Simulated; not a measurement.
# Calculations on CH₄BrFOSi

### Relaxation

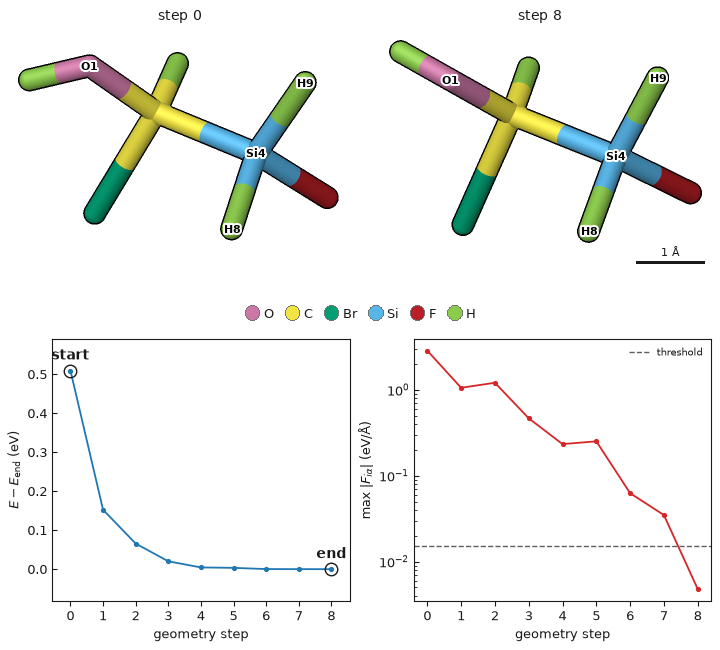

First and last geometry of a relaxation of CH$_{4}$BrFOSi, with the history of the run. The picture is a stick view, seen from a free direction.

The run was meant to prepare an end point of a later path (torsion) calculation, from a guessed geometry; whether the relaxed structure still is that end point isn't judged here.

Theory: RKS PBE-D4/def2-SVP. Set-up: no spin polarisation; force threshold 0.015 eV/Å; at most 40 steps.

**Did the run converge, and what did it change?**

It converged. After 8 geometry steps the energy has fallen by 0.510 eV. Largest force component: 2.9 eV/Å at the start, 0.0048 eV/Å at the end. The largest move after the best rigid fit is that of an H atom, 0.45 Å. Largest moves by element: H 0.45 Å, O 0.26 Å, Br 0.24 Å, F 0.08 Å, C 0.08 Å, Si 0.07 Å. Some distances before and after: C–Si 1.812 → 1.908 Å, Br–C 1.980 → 2.041 Å, H–Si 1.525 → 1.495 Å, F–Si 1.611 → 1.637 Å. Bond angles that change, for instance: O–C–Si 120.3° → 108.3°, O–C–H 104.5° → 114.6°, H–Si–H 105.1° → 112.4°. Among other motions, groups turn about C–O by about 45°. The run took 22 s on 2 threads of Intel(R) Xeon(R) Platinum 8488C (Sapphire Rapids), on a shared host, peak memory 0.21 GiB.

### Relaxation

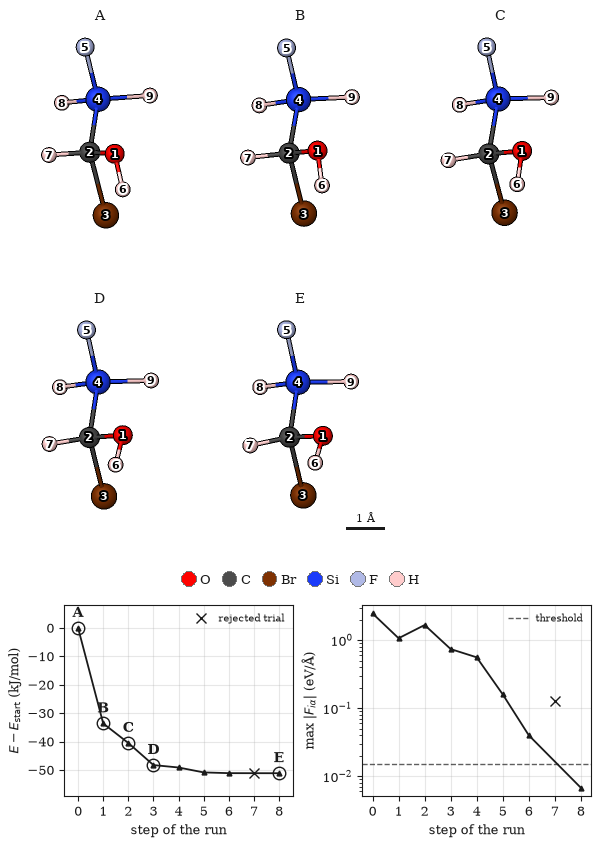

Frames of a relaxation of CH₄BrFOSi, marked on the history of the run. A ball-and-stick model, seen from a free direction.

The run was meant to prepare an end point of a later path (torsion) calculation, from a guessed geometry; whether the relaxed structure still is that end point isn't judged here.

Method: RKS PBE-D4/def2-SVP. Set-up: no spin polarisation; force threshold 0.015 eV/Å; at most 40 steps.

Q: Describe the path.

A: Over 7 accepted moves (8 points after the start) the energy falls by 51.1 kJ/mol. Largest force component: 2.5 eV/Å at the start, 0.0068 eV/Å at the end. The line search rejected the trial step at point 7 of the run, counted from 0. H6 moves most after the best rigid fit: 0.43 Å. By element the largest moves are H 0.43 Å, Br 0.35 Å, O 0.26 Å, C 0.06 Å, Si 0.05 Å, F 0.04 Å. Some distances before and after: C2–Br3 1.980 → 2.073 Å, C2–Si4 1.812 → 1.904 Å, Si4–F5 1.611 → 1.643 Å, Si4–H8 1.525 → 1.495 Å. Among the angles between lasting bonds that change: Br3–C2–Si4 109.9° → 98.8°, O1–C2–H7 104.5° → 114.9°, H8–Si4–H9 105.1° → 114.3°. Among other motions, groups turn about O1–C2 by about 50°. Cost: 17 s on 2 threads of Intel(R) Xeon(R) Platinum 8488C (Sapphire Rapids), on a shared host, peak memory 0.21 GiB. From step 0 to 1: Br3 moves most (0.18 Å), energy −33.6 kJ/mol. From step 1 to 2: H6 moves most (0.16 Å), energy −6.87 kJ/mol. From step 2 to 3: H6 moves most (0.09 Å), energy −7.77 kJ/mol. From step 3 to 8: Br3 moves most (0.08 Å), energy −2.87 kJ/mol.

```csv
step,"E − E(0), kJ/mol","largest force component, eV/Å",note
0,0.00,2.4670,
1,-33.60,1.0673,
2,-40.47,1.6694,
3,-48.24,0.7403,
4,-49.09,0.5597,
5,-50.82,0.1600,
6,-51.08,0.0401,
7,-51.02,0.1259,rejected
8,-51.10,0.0068,
```

### Path

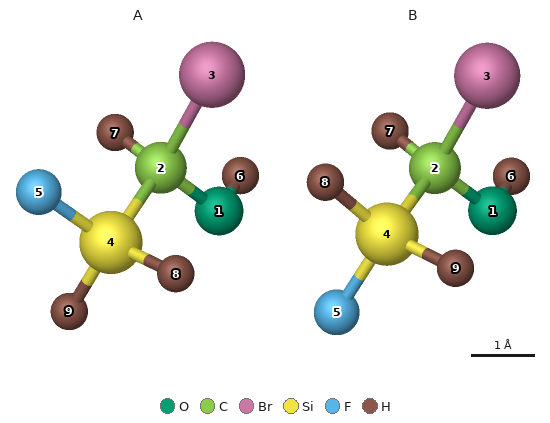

The two relaxed end points of a path for CH₄BrFOSi. The picture is a ball-and-stick view, seen from a free direction.

These are results of RKS PBE-D4/def2-SVP, not measurements.

Set-up: 5 movable images; climbing image; force threshold 0.03 eV/Å; iteration limit 60.

Start:
```xyz
9

O     0.1991    1.6060   -0.3771
C     0.4964    0.2637   -0.4406
Br    0.0298   -0.5611   -2.2486
Si   -0.5785   -0.6498    0.8445
F    -0.1778   -2.2364    0.8164
H     0.8161    2.1034   -0.9497
H     1.5802    0.0264   -0.3672
H    -2.0212   -0.4764    0.4926
H    -0.2556   -0.1220    2.2128
```

End:
```xyz
9

O     0.9937    1.3696   -0.0181
C     0.4221    0.2378   -0.5273
Br   -1.1107    0.6395   -1.8639
Si   -0.5737   -0.7257    0.7785
F     0.4450   -1.2323    1.9645
H     1.5621    1.7837   -0.6974
H     1.0919   -0.3799   -1.1633
H    -1.1610   -1.9369    0.1276
H    -1.5810    0.1980    1.3825
```

What barrier does the band find between them, and by what path?

Forward barrier 1.96 kcal/mol, backward barrier 3.58 kcal/mol, with image 3 at the top; the reaction energy is −1.62 kcal/mol. The motion is a rotation about the C2–Si4 bond by about 120°. No bond forms or breaks between the ends. Bond angles that change up to the highest image, for instance: C2–Si4–H8 109.2° → 112.5°, Si4–C2–H7 113.7° → 111.0°. The band converged in 7 iterations, with a climbing image at the top. At the top, the vibrational analysis gives one imaginary mode (70i cm⁻¹), as a transition state must have.

Energies of the converged images:

```tsv
image	path (Å)	E (kcal/mol)
0	0.00	0.00
1	0.61	0.49
2	1.21	1.47
3	1.82	1.96
4	2.52	1.15
5	3.22	-0.58
6	3.92	-1.62
```

The geometry at the top of the path:

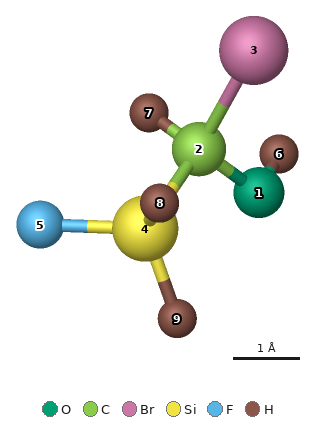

The run took 56 s on 2 threads of Intel(R) Xeon(R) Platinum 8488C (Sapphire Rapids), on a shared host, peak memory 0.19 GiB.
